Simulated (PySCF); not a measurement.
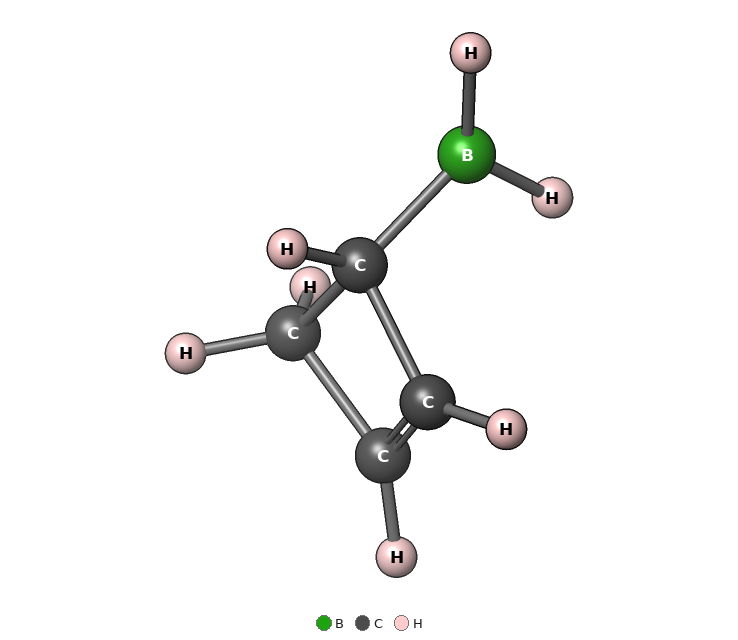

Geometry: a distorted geometry made from a computed GFN2-xTB structure, not a minimum. Properties computed with CAM-B3LYP/def2-SVPD, gas phase (PySCF 2.14.0). Excitations: vertical, linear response.

Question: What is the mean static polarisability?

Answer: 62.0 bohr³.

Question: Estimate the HOMO–LUMO gap.

Answer: 8.20 eV.

Question: Estimate the HOMO energy (Kohn–Sham orbital).

Answer: −8.74 eV.

Question: Give the lowest vertical singlet excitation at this level.

Answer: 4.90 eV.

Cost: the TDDFT CAM-B3LYP/def2-SVPD run behind this (12 atoms in its input) took 14 s (wall time) on one thread (processor not recorded).
